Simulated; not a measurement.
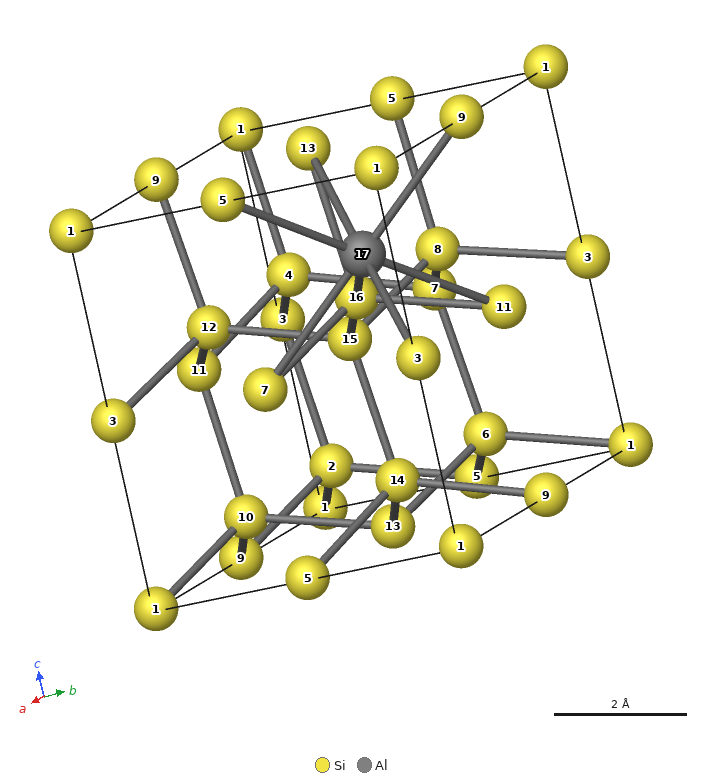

Figure 1. The input geometry (ball-and-stick view of the cell of the calculation, seen slightly off an axis; atoms are numbered from 1 in the order of the input). An atom can appear more than once, as a periodic image.

AlSi16: molecular dynamics (part 1 of 2)

System: AlSi16 (defect cell, 17 atoms in the cell).
Method: DFT PBE-D3(BJ), scalar-relativistic, plane waves, PAW, PAW set soft_1, spin-polarised.

It belongs to a series of runs on one base structure; here: dynamics from the start. Figures and captions count atoms from 1; the log counts them from 0 in places.

What the program printed:
```
Warning: md: disabling space-group detection — thermal motion breaks the input geometry's symmetry, so no spatial operation reduces the k-mesh or symmetrises the density; time reversal is kept, so that k and −k are solved as one point where they differ and the mesh holds both, and exact exchange and, on two spinor components, a DFT+U term hold to it where the run has them: on two components no moment then forms, and a state that bears one, which a typed moment (crystal.atoms[].spin; refused beside efield: under a hybrid functional) reaches, can lie lower, under hf by electronvolts; crystal.symmetry.detect: false (a key that needs symmetry detection or time reversal refuses this as the deck is read) with time_reversal: false beside it drops time reversal too
Engine: dft, x86_64-unknown-linux-gnu
Pseudopotentials: kind: paw
Pseudopotential: Si, paw, valence charge 4, recommended cutoff 420 eV (normal), [file]
Pseudopotential: Al, paw, valence charge 3, recommended cutoff 420 eV (normal), [file]
Functional definition: PBE
  parameter kappa = 0.804
  parameter beta = 0.06672455060314922
  exchange = pbe_x(kappa = kappa, mu = beta*pi^2/3)
  correlation = pbe_c(beta = beta)
Crystal: 17 atoms, lattice volume = 320.206 Å³
Basis set: ecut = 420 eV, 6231 PW (Γ), exchange–correlation on 108×108×108 points (8 copies of the dense FFT grid, shifted against one another)
Bands: 51, of which v1, the nominal top of the filled ones, is band 34 counted from 1 (33 counted from 0)
Symmetry: 1 space group operations
k-points: 8
Non-local potential: Si, projectors of the file, l = 0: 2, l = 1: 2, l = 2: 1
Non-local potential: Al, projectors of the file, l = 0: 2, l = 1: 2, l = 2: 1
PAW form: soft (Blöchl's): semilocal exchange-correlation on the pseudo side does not see the compensation charge
PAW one-centre angular grid: Si, 110 points (default); XC on 64 Gauss nodes
PAW one-centre angular grid: Al, 110 points (default); XC on 64 Gauss nodes
Initial density: superposition of atomic densities (chi_scale 0.1, normalization cell, long waves kept (reshape's long-wave potential 0.02 eV rms))
Initial wavefunctions: pseudopotential atomic-orbital guess
Functional: x = pbe(κ = 0.804, μ = 0.2195149727645171), c = pbe(β = 0.06672455060314922)
SCF iter   1: F=—  HF=-10714.049218 eV  |F-HF|=—  |Δ(HF+E_count)|=         —  Δρ=2.29e-2 (↑2.29e-2 ↓2.29e-2)  dr2=7.15e0  dr2_m=0.00e0  M=0.000 μB ∫|m|=0.000 μB  β_m=0.30  ethr=3.10e-3  ⟨swp⟩=10.0  Hψ=2483  notcnv=0  defer=3
preconditioner: auto → Resta (q_TF=auto, 2.102 Å⁻¹)  ε∞=5.4  [insulator: Δε(μ)=0.269 eV  Ē_g=8.130 eV  σ=0.050 eV  W_gap=0.80  n_scr=58 (ndim 8)  ℏωp=17.0 eV  f_vac=0.000  D(μ)=4.82/eV (n_scr^D=26)  ε∞_Penn≈5.4]
spin=Collinear: Resta preconditioning applied to the charge; magnetization (m = ρ↑ − ρ↓) channel mixes plain (no charge-response kernel on spin).
SCF iter   2: F=—  HF=-10713.204296 eV  |F-HF|=—  |Δ(HF+E_count)|=   8.45e-1  Δρ=1.71e-2 (↑1.71e-2 ↓1.71e-2)  dr2=3.90e0  dr2_m=0.00e0  M=0.000 μB ∫|m|=0.000 μB  β_m=0.65  ethr=3.10e-3  ⟨swp⟩=1.0  Hψ=472  notcnv=0  defer=9
SCF iter   3: F=—  HF=-10705.337228 eV  |F-HF|=—  |Δ(HF+E_count)|=    7.87e0  Δρ=1.50e-2 (↑1.36e-2 ↓1.50e-2)  dr2=2.20e-1  dr2_m=5.55e-1  M=8.131 μB ∫|m|=8.131 μB  ethr=3.10e-3  ⟨swp⟩=2.9  Hψ=728  notcnv=0  defer=9
Mixer restart at iter 3: flushing history
SCF iter   4: F=—  HF=-10711.349762 eV  |F-HF|=—  |Δ(HF+E_count)|=         —  Δρ=1.19e-2 (↑1.13e-2 ↓1.19e-2)  dr2=8.50e-2  dr2_m=3.86e-1  M=1.574 μB ∫|m|=1.589 μB  β_m=0.65  ethr=3.28e-4  ⟨swp⟩=4.9  Hψ=1950  notcnv=0  defer=92
SCF iter   5: F=—  HF=-10712.017135 eV  |F-HF|=—  |Δ(HF+E_count)|=   6.67e-1  Δρ=5.84e-3 (↑5.55e-3 ↓5.84e-3)  dr2=2.41e-2  dr2_m=9.26e-2  M=0.563 μB ∫|m|=0.653 μB  β_m=0.82  ethr=1.27e-4  ⟨swp⟩=3.1  Hψ=1538  notcnv=0  defer=98
SCF iter   6: F=—  HF=-10712.247646 eV  |F-HF|=—  |Δ(HF+E_count)|=   2.31e-1  Δρ=6.68e-4 (↑6.68e-4 ↓5.96e-4)  dr2=7.30e-3  dr2_m=6.45e-4  M=0.119 μB ∫|m|=0.186 μB  β_m=0.80  ethr=3.60e-5  ⟨swp⟩=2.9  Hψ=1534  notcnv=0  defer=98
Mixer restart at iter 6: flushing history
SCF iter   7: F=—  HF=-10712.252451 eV  |F-HF|=—  |Δ(HF+E_count)|=         —  Δρ=1.27e-4 (↑1.27e-4 ↓1.27e-4)  dr2=3.33e-4  dr2_m=0.00e0  M=0.000 μB ∫|m|=0.000 μB  β_m=0.80  ethr=1.09e-5  ⟨swp⟩=6.2  Hψ=1180  notcnv=0  defer=45
SCF iter   8: F=—  HF=-10712.252698 eV  |F-HF|=—  |Δ(HF+E_count)|=   2.47e-4  Δρ=6.08e-5 (↑6.08e-5 ↓6.08e-5)  dr2=7.99e-5  dr2_m=0.00e0  M=0.000 μB ∫|m|=0.000 μB  β_m=0.90  ethr=4.97e-7  ⟨swp⟩=2.6  Hψ=687  notcnv=0  defer=45
SCF iter   9: F=—  HF=-10712.252774 eV  |F-HF|=—  |Δ(HF+E_count)|=   7.64e-5  Δρ=1.46e-5 (↑1.46e-5 ↓1.46e-5)  dr2=5.91e-6  dr2_m=0.00e0  M=0.000 μB ∫|m|=0.000 μB  β_m=0.90  ethr=1.19e-7  ⟨swp⟩=2.0  Hψ=612  notcnv=0  defer=45
SCF iter  10: F=-10712.252778 eV  HF=-10712.252778 eV  |F-HF|=8.37e-8  |Δ(HF+E_count)|=   3.75e-6  Δρ=2.15e-6 (↑2.15e-6 ↓2.15e-6)  dr2=7.48e-8  dr2_m=0.00e0  M=0.000 μB ∫|m|=0.000 μB  ethr=1.49e-10  ⟨swp⟩=3.0  Hψ=1582  notcnv=0
SCF 1 converged in 10 iterations: F = -10712.252778 eV  dr2 = 7.48e-8
  greatest PAW one-centre occupation: 0.636 electrons in one spin orbital (limit 2), on the Si atom at site 14 (counted from 0), in its partial waves of l = 0
md step     0: t =     0.00 fs  T =   600.0 K  F+E_penalty+E_count = -10712.25277828 eV  E_kin = 1.240896 eV  conserved = -10711.01188230 eV  (10 SCF iters)
Initial density: handed on by an earlier stage of this run
Initial wavefunctions: those handed on with the density
iter 1 solved again at ethr=7.19e-6 eV; its pass at ethr=3.10e-3 eV (dr2=4.82e-3 eV) is discarded
SCF iter   1: F=—  HF=-10712.227163 eV  |F-HF|=—  |Δ(HF+E_count)|=         —  Δρ=6.39e-4 (↑6.39e-4 ↓6.39e-4)  dr2=6.91e-3  dr2_m=0.00e0  M=0.000 μB ∫|m|=0.000 μB  β_m=0.30  ethr=7.19e-6  ⟨swp⟩=6.1  Hψ=2118  notcnv=0  defer=3
eigensolver tolerance schedule calibrated: the retry pair's looser diagonalisation under-reported the residual by θ = 0.30 (0.11/decade); ethr = c·dr2/N_el runs at the constant in force after the calibration composes with the one it found (an armed cap, an earlier calibration), c = 7.6e-2
preconditioner: auto → Kerker (q_TF=auto, 2.102 Å⁻¹)  [metal: Δε(μ)=0.018 eV  Ē_g=8.003 eV  σ=0.050 eV  W_gap=0.09  n_scr=58 (ndim 8)  ℏωp=17.0 eV  f_vac=0.000  D(μ)=3.31/eV (n_scr^D=14)]
spin=Collinear: Kerker preconditioning applied to the charge; magnetization (m = ρ↑ − ρ↓) channel mixes plain (no charge-response kernel on spin).
SCF iter   2: F=—  HF=-10712.226314 eV  |F-HF|=—  |Δ(HF+E_count)|=   8.50e-4  Δρ=4.75e-4 (↑4.75e-4 ↓4.75e-4)  dr2=3.76e-3  dr2_m=0.00e0  M=0.000 μB ∫|m|=0.000 μB  β_m=0.65  ethr=7.19e-6  ⟨swp⟩=1.8  Hψ=414  notcnv=0  defer=2
SCF iter   3: F=—  HF=-10712.225425 eV  |F-HF|=—  |Δ(HF+E_count)|=   8.88e-4  Δρ=3.88e-5 (↑3.88e-5 ↓3.88e-5)  dr2=2.43e-5  dr2_m=0.00e0  M=0.000 μB ∫|m|=0.000 μB  β_m=0.82  ethr=4.25e-6  ⟨swp⟩=2.8  Hψ=597  notcnv=0
SCF iter   4: F=—  HF=-10712.225387 eV  |F-HF|=—  |Δ(HF+E_count)|=   3.81e-5  Δρ=1.33e-5 (↑1.33e-5 ↓1.33e-5)  dr2=3.65e-6  dr2_m=0.00e0  M=0.000 μB ∫|m|=0.000 μB  β_m=0.91  ethr=2.75e-8  ⟨swp⟩=2.0  Hψ=684  notcnv=0
SCF iter   5: F=—  HF=-10712.225388 eV  |F-HF|=—  |Δ(HF+E_count)|=   3.77e-7  Δρ=3.00e-6 (↑3.00e-6 ↓3.00e-6)  dr2=3.14e-7  dr2_m=0.00e0  M=0.000 μB ∫|m|=0.000 μB  β_m=0.96  ethr=4.13e-9  ⟨swp⟩=2.1  Hψ=673  notcnv=0
SCF iter   6: F=-10712.225388 eV  HF=-10712.225388 eV  |F-HF|=1.20e-9  |Δ(HF+E_count)|=   8.40e-8  Δρ=5.70e-7 (↑5.70e-7 ↓5.70e-7)  dr2=1.00e-8  dr2_m=0.00e0  M=0.000 μB ∫|m|=0.000 μB  ethr=1.13e-10  ⟨swp⟩=4.2  Hψ=1191  notcnv=0
SCF 2 converged in 6 iterations: F = -10712.225388 eV  dr2 = 1.00e-8
md step     1: t =     2.00 fs  T =   586.9 K  F+E_penalty+E_count = -10712.22538761 eV  E_kin = 1.213716 eV  conserved = -10711.01167407 eV  (6 SCF iters)
[... from here on the SCF iterations and repeated set-up lines of each step are left out, up to the last step ...]
md step     2: t =     4.00 fs  T =   548.5 K  F+E_penalty+E_count = -10712.14547823 eV  E_kin = 1.134409 eV  conserved = -10711.01109964 eV  (6 SCF iters)
md step     3: t =     6.00 fs  T =   489.4 K  F+E_penalty+E_count = -10712.02215369 eV  E_kin = 1.012069 eV  conserved = -10711.01021658 eV  (6 SCF iters)
md step     4: t =     8.00 fs  T =   416.2 K  F+E_penalty+E_count = -10711.86942698 eV  E_kin = 0.860667 eV  conserved = -10711.00911807 eV  (6 SCF iters)
md step     5: t =    10.00 fs  T =   337.3 K  F+E_penalty+E_count = -10711.70469696 eV  E_kin = 0.697499 eV  conserved = -10711.00793346 eV  (6 SCF iters)
md step     6: t =    12.00 fs  T =   261.6 K  F+E_penalty+E_count = -10711.54667803 eV  E_kin = 0.541110 eV  conserved = -10711.00681713 eV  (6 SCF iters)
md step     7: t =    14.00 fs  T =   197.7 K  F+E_penalty+E_count = -10711.41296893 eV  E_kin = 0.408898 eV  conserved = -10711.00592493 eV  (5 SCF iters)
md step     8: t =    16.00 fs  T =   152.2 K  F+E_penalty+E_count = -10711.31763747 eV  E_kin = 0.314764 eV  conserved = -10711.00538104 eV  (5 SCF iters)
md step     9: t =    18.00 fs  T =   129.2 K  F+E_penalty+E_count = -10711.26929279 eV  E_kin = 0.267250 eV  conserved = -10711.00525035 eV  (5 SCF iters)
md step    10: t =    20.00 fs  T =   129.9 K  F+E_penalty+E_count = -10711.27006059 eV  E_kin = 0.268557 eV  conserved = -10711.00552610 eV  (5 SCF iters)
md step    11: t =    22.00 fs  T =   152.1 K  F+E_penalty+E_count = -10711.31566071 eV  E_kin = 0.314620 eV  conserved = -10711.00613460 eV  (5 SCF iters)
md step    12: t =    24.00 fs  T =   191.6 K  F+E_penalty+E_count = -10711.39650578 eV  E_kin = 0.396162 eV  conserved = -10711.00695685 eV  (5 SCF iters)
md step    13: t =    26.00 fs  T =   242.0 K  F+E_penalty+E_count = -10711.49950715 eV  E_kin = 0.500420 eV  conserved = -10711.00785861 eV  (5 SCF iters)
md step    14: t =    28.00 fs  T =   296.5 K  F+E_penalty+E_count = -10711.61016193 eV  E_kin = 0.613163 eV  conserved = -10711.00871517 eV  (5 SCF iters)
md step    15: t =    30.00 fs  T =   348.4 K  F+E_penalty+E_count = -10711.71452514 eV  E_kin = 0.720607 eV  conserved = -10711.00942928 eV  (5 SCF iters)
md step    16: t =    32.00 fs  T =   392.1 K  F+E_penalty+E_count = -10711.80078428 eV  E_kin = 0.810971 eV  conserved = -10711.00993744 eV  (5 SCF iters)
md step    17: t =    34.00 fs  T =   423.3 K  F+E_penalty+E_count = -10711.86031325 eV  E_kin = 0.875542 eV  conserved = -10711.01020999 eV  (5 SCF iters)
md step    18: t =    36.00 fs  T =   439.6 K  F+E_penalty+E_count = -10711.88819618 eV  E_kin = 0.909223 eV  conserved = -10711.01024706 eV  (5 SCF iters)
md step    19: t =    38.00 fs  T =   440.3 K  F+E_penalty+E_count = -10711.88328864 eV  E_kin = 0.910636 eV  conserved = -10711.01007160 eV  (5 SCF iters)
md step    20: t =    40.00 fs  T =   426.4 K  F+E_penalty+E_count = -10711.84790241 eV  E_kin = 0.881846 eV  conserved = -10711.00972125 eV  (6 SCF iters)
md step    21: t =    42.00 fs  T =   400.2 K  F+E_penalty+E_count = -10711.78720153 eV  E_kin = 0.827774 eV  conserved = -10711.00924768 eV  (6 SCF iters)
md step    22: t =    44.00 fs  T =   365.3 K  F+E_penalty+E_count = -10711.70839746 eV  E_kin = 0.755419 eV  conserved = -10711.00871067 eV  (6 SCF iters)
md step    23: t =    46.00 fs  T =   325.4 K  F+E_penalty+E_count = -10711.61983994 eV  E_kin = 0.672963 eV  conserved = -10711.00816630 eV  (6 SCF iters)
md step    24: t =    48.00 fs  T =   284.7 K  F+E_penalty+E_count = -10711.53012263 eV  E_kin = 0.588889 eV  conserved = -10711.00766123 eV  (6 SCF iters)
md step    25: t =    50.00 fs  T =   247.2 K  F+E_penalty+E_count = -10711.44732357 eV  E_kin = 0.511235 eV  conserved = -10711.00722739 eV  (6 SCF iters)
md step    26: t =    52.00 fs  T =   216.2 K  F+E_penalty+E_count = -10711.37845439 eV  E_kin = 0.447036 eV  conserved = -10711.00688429 eV  (6 SCF iters)
md step    27: t =    54.00 fs  T =   194.4 K  F+E_penalty+E_count = -10711.32908608 eV  E_kin = 0.401956 eV  conserved = -10711.00664773 eV  (6 SCF iters)
md step    28: t =    56.00 fs  T =   183.7 K  F+E_penalty+E_count = -10711.30303708 eV  E_kin = 0.379959 eV  conserved = -10711.00653843 eV  (6 SCF iters)
md step    29: t =    58.00 fs  T =   185.2 K  F+E_penalty+E_count = -10711.30201530 eV  E_kin = 0.382954 eV  conserved = -10711.00658146 eV  (6 SCF iters)
md step    30: t =    60.00 fs  T =   198.4 K  F+E_penalty+E_count = -10711.32522400 eV  E_kin = 0.410390 eV  conserved = -10711.00679527 eV  (6 SCF iters)
md step    31: t =    62.00 fs  T =   221.9 K  F+E_penalty+E_count = -10711.36909132 eV  E_kin = 0.458977 eV  conserved = -10711.00717553 eV  (5 SCF iters)
md step    32: t =    64.00 fs  T =   252.8 K  F+E_penalty+E_count = -10711.42736041 eV  E_kin = 0.522745 eV  conserved = -10711.00768169 eV  (5 SCF iters)
md step    33: t =    66.00 fs  T =   287.0 K  F+E_penalty+E_count = -10711.49171073 eV  E_kin = 0.593625 eV  conserved = -10711.00823943 eV  (5 SCF iters)
md step    34: t =    68.00 fs  T =   320.3 K  F+E_penalty+E_count = -10711.55288882 eV  E_kin = 0.662518 eV  conserved = -10711.00876025 eV  (6 SCF iters)
md step    35: t =    70.00 fs  T =   348.5 K  F+E_penalty+E_count = -10711.60212015 eV  E_kin = 0.720677 eV  conserved = -10711.00915883 eV  (6 SCF iters)
md step    36: t =    72.00 fs  T =   368.0 K  F+E_penalty+E_count = -10711.63246627 eV  E_kin = 0.761049 eV  conserved = -10711.00937179 eV  (6 SCF iters)
md step    37: t =    74.00 fs  T =   376.8 K  F+E_penalty+E_count = -10711.63983000 eV  E_kin = 0.779299 eV  conserved = -10711.00937010 eV  (6 SCF iters)
md step    38: t =    76.00 fs  T =   374.4 K  F+E_penalty+E_count = -10711.62346038 eV  E_kin = 0.774352 eV  conserved = -10711.00915791 eV  (6 SCF iters)
md step    39: t =    78.00 fs  T =   361.9 K  F+E_penalty+E_count = -10711.58594288 eV  E_kin = 0.748443 eV  conserved = -10711.00876651 eV  (6 SCF iters)
md step    40: t =    80.00 fs  T =   341.7 K  F+E_penalty+E_count = -10711.53274968 eV  E_kin = 0.706718 eV  conserved = -10711.00824943 eV  (5 SCF iters)
md step    41: t =    82.00 fs  T =   317.4 K  F+E_penalty+E_count = -10711.47144652 eV  E_kin = 0.656485 eV  conserved = -10711.00767350 eV  (5 SCF iters)
md step    42: t =    84.00 fs  T =   293.1 K  F+E_penalty+E_count = -10711.41065841 eV  E_kin = 0.606216 eV  conserved = -10711.00711157 eV  (5 SCF iters)
md step    43: t =    86.00 fs  T =   272.9 K  F+E_penalty+E_count = -10711.35889975 eV  E_kin = 0.564402 eV  conserved = -10711.00663775 eV  (5 SCF iters)
md step    44: t =    88.00 fs  T =   260.3 K  F+E_penalty+E_count = -10711.32339344 eV  E_kin = 0.538378 eV  conserved = -10711.00631694 eV  (5 SCF iters)
md step    45: t =    90.00 fs  T =   257.9 K  F+E_penalty+E_count = -10711.30902809 eV  E_kin = 0.533282 eV  conserved = -10711.00619387 eV  (5 SCF iters)
md step    46: t =    92.00 fs  T =   266.6 K  F+E_penalty+E_count = -10711.31761474 eV  E_kin = 0.551281 eV  conserved = -10711.00628398 eV  (6 SCF iters)
md step    47: t =    94.00 fs  T =   285.9 K  F+E_penalty+E_count = -10711.34757811 eV  E_kin = 0.591219 eV  conserved = -10711.00657178 eV  (6 SCF iters)
md step    48: t =    96.00 fs  T =   313.7 K  F+E_penalty+E_count = -10711.39414930 eV  E_kin = 0.648747 eV  conserved = -10711.00701238 eV  (6 SCF iters)
md step    49: t =    98.00 fs  T =   346.6 K  F+E_penalty+E_count = -10711.45003975 eV  E_kin = 0.716927 eV  conserved = -10711.00753631 eV  (6 SCF iters)
md step    50: t =   100.00 fs  T =   380.6 K  F+E_penalty+E_count = -10711.50648510 eV  E_kin = 0.787209 eV  conserved = -10711.00806485 eV  (6 SCF iters)
md step    51: t =   102.00 fs  T =   411.3 K  F+E_penalty+E_count = -10711.55446147 eV  E_kin = 0.850608 eV  conserved = -10711.00852380 eV  (6 SCF iters)
md step    52: t =   104.00 fs  T =   434.6 K  F+E_penalty+E_count = -10711.58588556 eV  E_kin = 0.898895 eV  conserved = -10711.00884703 eV  (6 SCF iters)
md step    53: t =   106.00 fs  T =   447.6 K  F+E_penalty+E_count = -10711.59471244 eV  E_kin = 0.925719 eV  conserved = -10711.00897731 eV  (6 SCF iters)
md step    54: t =   108.00 fs  T =   448.5 K  F+E_penalty+E_count = -10711.57788977 eV  E_kin = 0.927605 eV  conserved = -10711.00887161 eV  (6 SCF iters)
md step    55: t =   110.00 fs  T =   437.5 K  F+E_penalty+E_count = -10711.53607644 eV  E_kin = 0.904730 eV  conserved = -10711.00851265 eV  (6 SCF iters)
md step    56: t =   112.00 fs  T =   416.5 K  F+E_penalty+E_count = -10711.47394796 eV  E_kin = 0.861292 eV  conserved = -10711.00792252 eV  (6 SCF iters)
md step    57: t =   114.00 fs  T =   389.4 K  F+E_penalty+E_count = -10711.39987171 eV  E_kin = 0.805249 eV  conserved = -10711.00717530 eV  (6 SCF iters)
md step    58: t =   116.00 fs  T =   361.3 K  F+E_penalty+E_count = -10711.32477309 eV  E_kin = 0.747250 eV  conserved = -10711.00639664 eV  (6 SCF iters)
md step    59: t =   118.00 fs  T =   337.9 K  F+E_penalty+E_count = -10711.26020688 eV  E_kin = 0.698770 eV  conserved = -10711.00574163 eV  (5 SCF iters)
```

The PBE-D3(BJ) dynamics run behind this (17 atoms in its input) took 15 min of wall time on one thread of Intel Xeon 6975P-C (Granite Rapids), with a peak memory of 0.7 GiB. Command: `dft run input.yaml --threads 1 --pin off --max-ram 3072MiB --backend cpu --events-out ev --progress --plain --runs-dir out`. The host was shared, and the program was a development build.
